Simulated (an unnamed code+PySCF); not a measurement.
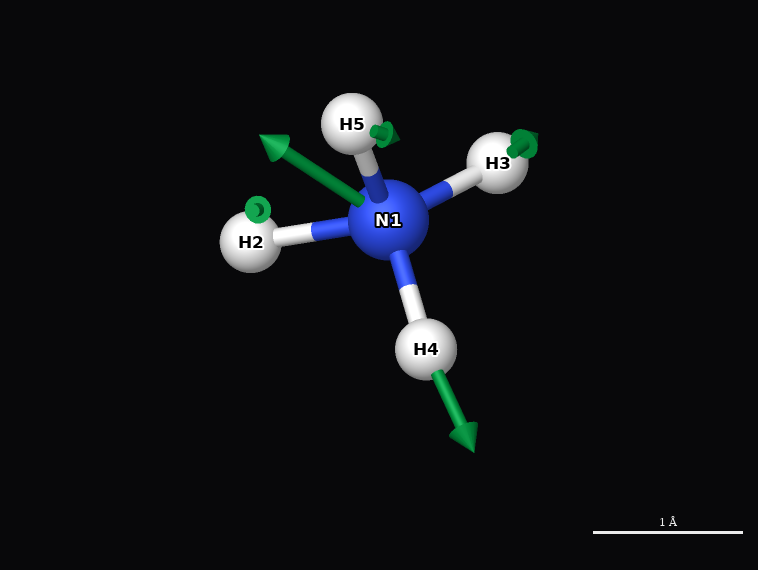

The picture comes from a calculation with the unnamed code+PySCF.

Arrows show the forces on the atoms, 0.3 Å of arrow for 1 eV/Å; forces under a tenth of the largest aren't drawn. Charge +1, singlet. Level of theory: R-PBE/def2-SVP (unnamed code).

Q: On which atom is the force largest, and how large is it?

A: On N1: 3.02 eV/Å.

Q: Which bond do the forces act along most?

A: N1–H4, now 0.993 Å: the forces push its atoms apart, so a first step downhill lengthens it.

List the force components in the frame of the picture (x right, y up, z towards the viewer), in eV/Å.

| atom | Fx | Fy | Fz |
| --- | --- | --- | --- |
| N1 | −2.29 | 1.51 | 1.28 |
| H2 | 0.27 | 0.06 | −0.74 |
| H3 | 0.59 | 0.43 | −0.85 |
| H4 | 0.84 | −1.80 | 0.75 |
| H5 | 0.60 | −0.20 | −0.44 |
